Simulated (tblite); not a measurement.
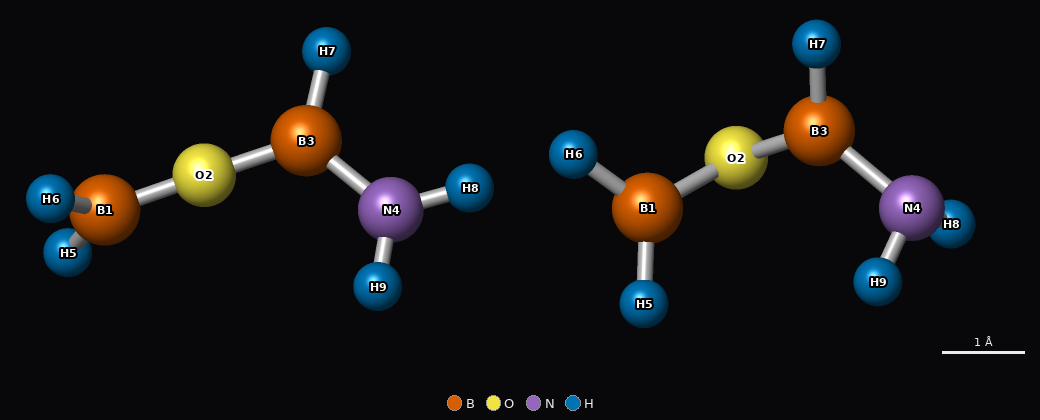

Two geometries of B2NH5O, drawn at one scale. One is the start of a relaxation, the other its converged end. A ball-and-stick model, seen face on.

All numbers below come from GFN2-xTB geometry optimisation, gas phase in tblite. 

Question: Which of the two is the end point?

Answer: The left one is the relaxed one. After 87 geometry steps the energy has fallen by 53.5 kcal/mol. The atom that moves furthest after the best rigid fit is H5 (1.38 Å). By element the largest moves are H 1.38 Å, O 0.87 Å, B 0.30 Å, N 0.07 Å. Some distances before and after: B1–O2 1.460 → 1.294 Å, O2–B3 1.484 → 1.322 Å, B3–N4 1.508 → 1.403 Å, N4–H9 1.052 → 1.005 Å. Bond angles that change, for instance: B1–O2–B3 104.8° → 179.3°, B3–N4–H8 108.0° → 123.9°, B3–N4–H9 107.7° → 122.7°. Cost: 0.77 s on 1 thread of Intel(R) Xeon(R) Processor @ 2.50GHz, on a shared host.
